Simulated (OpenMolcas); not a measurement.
**CH2NOSn (SMILES O=C=[N][SnH2]), step by step**

We compute a series of 8 runs (UHF/def2-SVP, CASSCF(3,3)/def2-SVP, CASPT2(3,3)/def2-SVP, CASPT2[IPEA 0](3,3)/def2-SVP, SC-NEVPT2(3,3)/def2-SVP, PC-NEVPT2(3,3)/def2-SVP, MC-PDFT[tPBE](3,3)/def2-SVP, MC-PDFT[ftPBE](3,3)/def2-SVP) of CH2NOSn. 

The results are computed with OpenMolcas 26.06.

## (1) The molecule

CH2NOSn: 6 atoms, total charge 0, spin state doublet. As SMILES, `O=C=[N][SnH2]`. The Sn4–H5 distance was set to 2.236 Å, away from the relaxed value.

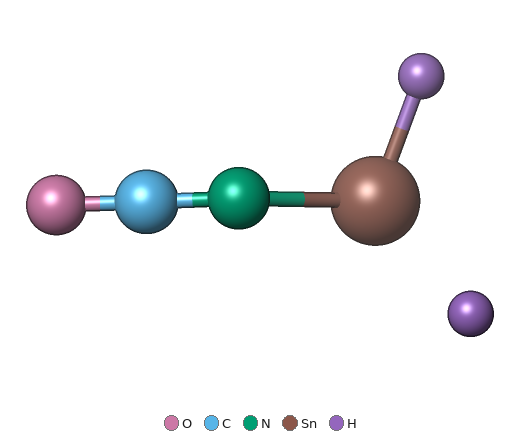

Viewed from a chosen angle; oxygen pink, carbon blue, nitrogen teal, tin brown, hydrogen purple.

## (2) A single-point energy at UHF/def2-SVP (core potential) (run 1)

step1.input

```
&GATEWAY
BasLib = $CurrDir
BasisSet
O.def2-SVP....
O1 1.392116 -2.361628 1.652683 angstrom
End of Basis
BasisSet
C.def2-SVP....
C2 0.891216 -1.433128 1.149983 angstrom
End of Basis
BasisSet
N.def2-SVP....
N3 0.430416 -0.449128 0.640983 angstrom
End of Basis
BasisSet
Sn.def2-SVP....
Sn4 -1.246684 0.294572 -0.224317 angstrom
End of Basis
BasisSet
H.def2-SVP....
H5 -0.474600 1.299100 -2.067100 angstrom
H6 -1.841284 1.427172 0.927883 angstrom
End of Basis
&SEWARD
&SCF
UHF
Spin = 2
Scramble = 0.25
PrOrbitals = 1 1
```

The basis set def2-SVP is read from a file made from the Basis Set Exchange's data (not shown).

Launch:

```console
$ export MOLCAS_MEM=1860
$ pymolcas step1.input > step1.log
```

Output:

```text
--- Start Module: gateway ---
[...]
--- Stop Module: gateway /rc=_RC_ALL_IS_WELL_ ---
--- Start Module: seward ---
[...]
      Basis functions           78
--- Stop Module: seward /rc=_RC_ALL_IS_WELL_ ---
[...]
--- Start Module: scf ---
[...]
       Convergence after  24 Iterations
[...]
::    Total SCF energy                               -381.5120229672
[...]
      Total spin, S                                     0.5525852045
[...]
      Total electronic charge=   45.000000
      Total            charge=   -0.000000
[...]
      Dipole Moment (debye):
      Origin of the operator (angstrom)=   -0.6883   -0.1415    0.1291
                   X= -3.2416E+00               Y=  1.2131E+00               Z= -9.7242E-01           Total=  3.5951E+00
      Quadrupole Moment (debye*angstrom):
[...]
--- Stop Module: scf /rc=_RC_ALL_IS_WELL_ ---
[...]
```

Run time: 12 s. Hardware: 1 thread of AMD EPYC 7R43 (Zen 3), shared host; peak memory 0.44 GiB.

## (3) The energy at CASSCF(3,3)/def2-SVP (core potential) (run 2)

step2.input

```
&GATEWAY
  BasLib=$CurrDir
  BasisSet
  O.def2-SVP....
  O1 1.392116 -2.361628 1.652683 angstrom
  End of Basis
  BasisSet
  C.def2-SVP....
  C2 0.891216 -1.433128 1.149983 angstrom
  End of Basis
  BasisSet
  N.def2-SVP....
  N3 0.430416 -0.449128 0.640983 angstrom
  End of Basis
  BasisSet
  Sn.def2-SVP....
  Sn4 -1.246684 0.294572 -0.224317 angstrom
  End of Basis
  BasisSet
  H.def2-SVP....
  H5 -0.474600 1.299100 -2.067100 angstrom
  H6 -1.841284 1.427172 0.927883 angstrom
  End of Basis

&SEWARD

&RASSCF
  FileOrb=$CurrDir/step1.UnaOrb
  Spin=2
  Nactel=3 0 0
  Inactive=21
  Ras2=3
  OrbListing=NoCore
  OrbAppear=Compact
```

The basis set def2-SVP is read from a file made from the Basis Set Exchange's data (not shown).

Launch:

```console
$ export MOLCAS_MEM=1860
$ pymolcas step2.input > step2.log
```

Output:

```text
--- Start Module: gateway ---
[...]
--- Stop Module: gateway /rc=_RC_ALL_IS_WELL_ ---
--- Start Module: seward ---
[...]
      Basis functions           78
--- Stop Module: seward /rc=_RC_ALL_IS_WELL_ ---
[...]
--- Start Module: rasscf ---
[...]
      Number of active orbitals                  3
[...]
      Spin quantum number                      0.5
[...]
      Active orbitals                            3
[...]
      Number of CSFs                             8
[...]
      Number of root(s) required                 1
[...]
      Convergence after 11 iterations
[...]
      printout of CI-coefficients larger than  0.05 for root  1
      energy=    -381.533053
      conf/sym  111     Coeff  Weight
             1  2u0   0.97657 0.95369
             4  udu  -0.08420 0.00709
             5  02u   0.09249 0.00855
             7  u02  -0.06984 0.00488
             8  0u2   0.15057 0.02267
      Natural orbitals and occupation numbers for root  1
      sym 1:   1.922876   1.003644   0.073480
      ************************************************************************************************************************
      *                                                    Final results                                                     *
[...]
::    RASSCF root number  1 Total energy:   -381.53305263
[...]
      Total electronic charge=   45.000000
      Total            charge=   -0.000000
[...]
      Dipole Moment (debye):
      Origin of the operator (angstrom)=   -0.6883   -0.1415    0.1291
                   X= -3.2832E+00               Y=  1.2350E+00               Z= -1.1470E+00           Total=  3.6905E+00
      Quadrupole Moment (debye*angstrom):
[...]
--- Stop Module: rasscf /rc=_RC_ALL_IS_WELL_ ---
[...]
```

It took 9.9 s on 1 thread of AMD EPYC 7R43 (Zen 3), shared host; peak memory 0.44 GiB.

Runs 3 to 4 aren't shown in full; the table further down has their settings and results.

## (4) A single-point energy at SC-NEVPT2(3,3)/def2-SVP (core potential) (run 5)

step5.inp

```
* CH2NOSn NEVPT2
>>> EXPORT MOLCAS_PRINT=2

&gateway
 baslib=$CurrDir
 basisset
 O.def2-SVP....
 O1 1.392116 -2.361628 1.652683 angstrom
 End of Basis
 basisset
 C.def2-SVP....
 C2 0.891216 -1.433128 1.149983 angstrom
 End of Basis
 basisset
 N.def2-SVP....
 N3 0.430416 -0.449128 0.640983 angstrom
 End of Basis
 basisset
 Sn.def2-SVP....
 Sn4 -1.246684 0.294572 -0.224317 angstrom
 End of Basis
 basisset
 H.def2-SVP....
 H5 -0.474600 1.299100 -2.067100 angstrom
 H6 -1.841284 1.427172 0.927883 angstrom
 End of Basis

&seward

&rasscf
 fileorb=$CurrDir/step2.RasOrb
 spin=2
 nactel=3 0 0
 inactive=21
 ras2=3
 orblisting=NoCore
 orbappear=Compact

&caspt2
 sc-nevpt2
 frozen=7
```

The basis set def2-SVP is read from a file made from the Basis Set Exchange's data (not shown).

Launch:

```console
$ export MOLCAS_MEM=1860
$ pymolcas step5.inp > step5.log
```

Output:

```text
--- Start Module: gateway ---
[...]
--- Stop Module: gateway /rc=_RC_ALL_IS_WELL_ ---
[...]
      Basis functions           78
[...]
--- Start Module: rasscf ---
[...]
      Number of active orbitals                  3
[...]
      Spin quantum number                      0.5
[...]
      Active orbitals                            3
[...]
      Number of CSFs                             8
[...]
      Number of root(s) required                 1
[...]
      Convergence after  4 iterations
[...]
      printout of CI-coefficients larger than  0.05 for root  1
      energy=    -381.533053
      conf/sym  111     Coeff  Weight
             1  2u0   0.97657 0.95369
             4  udu  -0.08420 0.00709
             5  02u   0.09248 0.00855
             7  u02  -0.06984 0.00488
             8  0u2   0.15057 0.02267
      Natural orbitals and occupation numbers for root  1
      sym 1:   1.922876   1.003644   0.073480
      ************************************************************************************************************************
      *                                                    Final results                                                     *
[...]
::    RASSCF root number  1 Total energy:   -381.53305263
[...]
      Total electronic charge=   45.000000
      Total            charge=   -0.000000
[...]
      Dipole Moment (debye):
      Origin of the operator (angstrom)=   -0.6883   -0.1415    0.1291
                   X= -3.2832E+00               Y=  1.2350E+00               Z= -1.1470E+00           Total=  3.6905E+00
      Quadrupole Moment (debye*angstrom):
[...]
--- Start Module: caspt2 ---
[...]
      E2 (Variational):          -0.5382703975
[...]
      E2 (Variational):          -0.5380854207
      Total energy:            -382.0711380475
[...]
      Reference weight:           0.84656
[...]
::    SC-NEVPT2 Root  1     Total energy:   -382.07113805
[...]
```

Run time: 8.1 s. Hardware: 1 thread of AMD EPYC 7R43 (Zen 3), shared host; peak memory 0.44 GiB.

Runs 6 to 7 aren't shown in full; the table further down has their settings and results.

## (5) A single-point energy at MC-PDFT[ftPBE](3,3)/def2-SVP (core potential) (run 8)

step8.input

```
>>> EXPORT MOLCAS_PRINT=2

&GATEWAY
 BasLib
 $CurrDir
 BasisSet
 O.def2-SVP....
 O1 1.392116 -2.361628 1.652683 angstrom
 End of Basis
 BasisSet
 C.def2-SVP....
 C2 0.891216 -1.433128 1.149983 angstrom
 End of Basis
 BasisSet
 N.def2-SVP....
 N3 0.430416 -0.449128 0.640983 angstrom
 End of Basis
 BasisSet
 Sn.def2-SVP....
 Sn4 -1.246684 0.294572 -0.224317 angstrom
 End of Basis
 BasisSet
 H.def2-SVP....
 H5 -0.474600 1.299100 -2.067100 angstrom
 H6 -1.841284 1.427172 0.927883 angstrom
 End of Basis

&SEWARD

&RASSCF
 FileOrb
 $CurrDir/step2.RasOrb
 Spin
 2
 Nactel
 3 0 0
 Inactive
 21
 Ras2
 3
 OrbListing
 NoCore
 OrbAppear
 Compact

&MCPDFT
 KSDFT
 FT:PBE
```

The basis set def2-SVP is read from a file made from the Basis Set Exchange's data (not shown).

Launch:

```console
$ export MOLCAS_MEM=1860
$ pymolcas step8.input > step8.log
```

Output:

```text
--- Start Module: gateway ---
[...]
--- Stop Module: gateway /rc=_RC_ALL_IS_WELL_ ---
[...]
      Basis functions           78
[...]
--- Start Module: rasscf ---
[...]
      Number of active orbitals                  3
[...]
      Spin quantum number                      0.5
[...]
      Active orbitals                            3
[...]
      Number of CSFs                             8
[...]
      Number of root(s) required                 1
[...]
      Convergence after  4 iterations
[...]
      printout of CI-coefficients larger than  0.05 for root  1
      energy=    -381.533053
      conf/sym  111     Coeff  Weight
             1  2u0   0.97657 0.95369
             4  udu  -0.08420 0.00709
             5  02u   0.09248 0.00855
             7  u02  -0.06984 0.00488
             8  0u2   0.15057 0.02267
      Natural orbitals and occupation numbers for root  1
      sym 1:   1.922876   1.003644   0.073480
      ************************************************************************************************************************
      *                                                    Final results                                                     *
[...]
::    RASSCF root number  1 Total energy:   -381.53305263
[...]
      Total electronic charge=   45.000000
      Total            charge=   -0.000000
[...]
      Dipole Moment (debye):
      Origin of the operator (angstrom)=   -0.6883   -0.1415    0.1291
                   X= -3.2832E+00               Y=  1.2350E+00               Z= -1.1470E+00           Total=  3.6905E+00
      Quadrupole Moment (debye*angstrom):
[...]
--- Stop Module: rasscf /rc=_RC_ALL_IS_WELL_ ---
[...]
--- Start Module: mcpdft ---
[...]
::    MCPDFT root number  1 Total energy:   -383.28153256
--- Stop Module: mcpdft /rc=_RC_ALL_IS_WELL_ ---
[...]
```

Wall time 8.7 s (1 thread of AMD EPYC 7R43 (Zen 3), shared host); peak memory 0.44 GiB.

## (6) Overview of the runs

| run | level | scramble | active rule | energy (Eh) | dipole moment (D) of the reference | wall time |
| --- | --- | --- | --- | --- | --- | --- |
| 1 | UHF/def2-SVP (core potential) | 0.25 | – | -381.512023 | 3.60 | 12 s |
| 2 | CASSCF(3,3)/def2-SVP (core potential) | – | uhf natural orbitals | -381.533053 | 3.69 | 9.9 s |
| 3 | CASPT2(3,3)/def2-SVP (core potential) | – | uhf natural orbitals | -382.073625 | 3.69 | 8.7 s |
| 4 | CASPT2[IPEA 0](3,3)/def2-SVP (core potential) | – | uhf natural orbitals | -382.076800 | 3.69 | 9.6 s |
| 5 | SC-NEVPT2(3,3)/def2-SVP (core potential) | – | uhf natural orbitals | -382.071138 | 3.69 | 8.1 s |
| 6 | PC-NEVPT2(3,3)/def2-SVP (core potential) | – | uhf natural orbitals | -382.071323 | 3.69 | 8.1 s |
| 7 | MC-PDFT[tPBE](3,3)/def2-SVP (core potential) | – | uhf natural orbitals | -383.162134 | 3.69 | 8.4 s |
| 8 | MC-PDFT[ftPBE](3,3)/def2-SVP (core potential) | – | uhf natural orbitals | -383.281533 | 3.69 | 8.7 s |

## (7) Results

```
                                                           quantity          value
                  run 8, MC-PDFT[ftPBE](3,3)/def2-SVP: total energy  -383.28153 Eh
run 8, MC-PDFT[ftPBE](3,3)/def2-SVP: dipole moment (CASSCF density)         3.69 D
```

What this shows: Below the UHF energy at the same shape and in the same basis (def2-SVP): CASSCF(3,3) -21.0 mEh; CASPT2(3,3) -561.6 mEh; CASPT2[IPEA 0](3,3) -564.8 mEh; SC-NEVPT2(3,3) -559.1 mEh; PC-NEVPT2(3,3) -559.3 mEh. Active-space methods hold only the correlation inside their space unless a perturbation or CI step follows. Spin contamination of the reference: run 1 ⟨S²⟩ = 0.86. All runs together took 74 s, the longest 12 s.
